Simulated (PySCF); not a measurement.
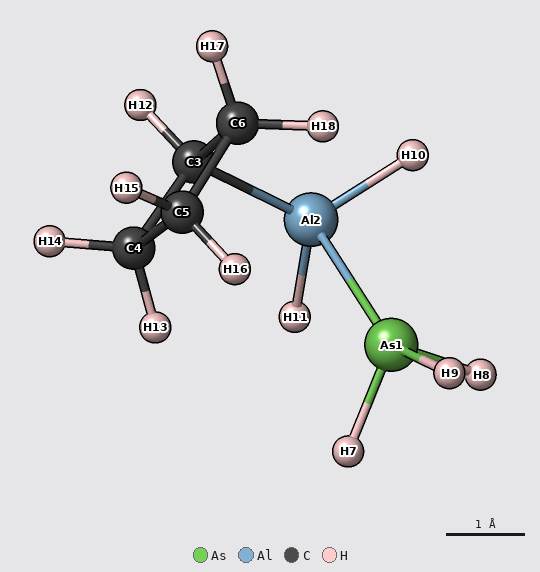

C4H12AlAs, before the relaxation. Style: ball-and-stick. Shown from a free direction.

The start comes from GFN2-xTB.

Level of theory: PBE0-D3(BJ)/def2-SVP geometry optimisation, gas phase in PySCF 2.14.0, density-fitted response routines.

```xyz
18

As    1.9581    0.2655   -0.9997
Al    1.0242   -1.2782    0.8942
C    -0.8858   -0.6498    0.8941
C    -0.9930    0.8995    0.8689
C    -1.4560    0.8436   -0.5899
C    -1.4281   -0.6873   -0.5621
H     2.5254    1.5332   -0.4675
H     3.3027   -0.3586   -1.0046
H     2.1373    0.7522   -2.4081
H     1.4089   -2.6100    0.1685
H     2.0901   -0.6368    1.8580
H    -1.6121   -1.0809    1.5933
H    -0.0348    1.4201    1.0161
H    -1.7259    1.3228    1.5544
H    -2.4400    1.2758   -0.7698
H    -0.7445    1.2888   -1.2985
H    -2.4035   -1.1558   -0.6836
H    -0.7318   -1.1378   -1.2886
```

What does the optimiser find from here?

After 17 geometry steps the energy has fallen by 39.9 kJ/mol. The largest force component goes from 1.2 to 0.021 eV/Å. The largest move after the best rigid fit is that of H9, 0.64 Å. By element the largest moves are H 0.64 Å, As 0.27 Å, C 0.14 Å, Al 0.04 Å. Some distances before and after: Al2–H10 1.565 → 1.605 Å, Al2–H11 1.574 → 1.606 Å, As1–H8 1.482 → 1.511 Å, Al2–C3 2.011 → 1.982 Å. Bond angles that change, for instance: Al2–As1–H9 156.0° → 121.6°, Al2–As1–H8 94.5° → 116.7°, Al2–C3–H12 120.4° → 105.6°. The run took of the order of 4 core-minutes on a shared host.

Final geometry:

```xyz
18

As    2.2095    0.2460   -0.9110
Al    1.0640   -1.2970    0.8923
C    -0.8074   -0.6488    0.8113
C    -1.0452    0.8820    0.9054
C    -1.3301    0.9032   -0.6085
C    -1.4944   -0.6285   -0.5809
H     2.2417    1.7463   -0.7402
H     3.6900    0.0440   -1.1359
H     1.7897    0.2151   -2.3617
H     1.4351   -2.6786    0.1642
H     2.0013   -0.8063    2.1001
H    -1.3584   -1.2329    1.5715
H    -0.2258    1.5228    1.2754
H    -1.9450    1.1360    1.4894
H    -2.1870    1.5007   -0.9561
H    -0.4560    1.2244   -1.2005
H    -2.5563   -0.9210   -0.5346
H    -1.0345   -1.2010   -1.4053
```

The end point in the same view:

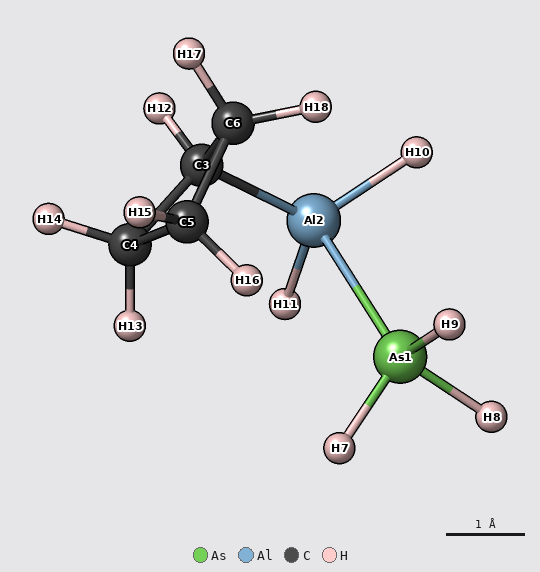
